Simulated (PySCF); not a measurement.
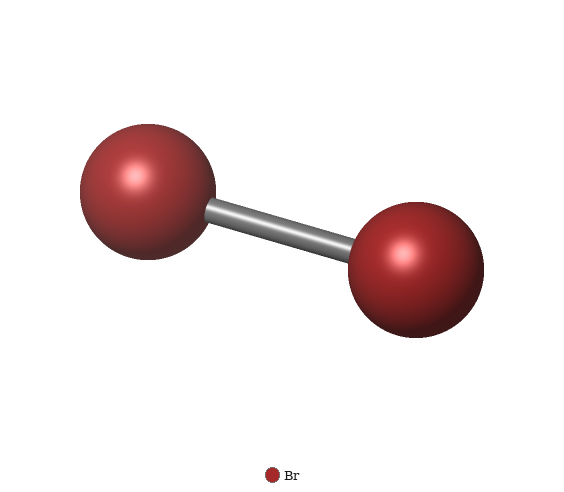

The geometry was computed by an optimisation with GFN2-xTB. No frequency run is at hand to confirm it as a minimum. Properties computed with PBE0/pcSseg-1, gas phase (PySCF 2.14.0).

Predict the main results.

The species is Br2 (`BrBr`).
- HOMO energy (Kohn–Sham orbital): −8.14 eV
- LUMO energy (Kohn–Sham orbital): −3.62 eV
- HOMO–LUMO gap: 4.52 eV

The geometry is semi-empirical. Around Br such bond lengths and angles can be off by a tenth of an ångström or more and by several degrees, and values that hang on the shape move with them.

Cost: the PBE0/pcSseg-1 NMR shielding run behind this (2 atoms in its input) needed 2.9 s on one thread (processor not recorded).
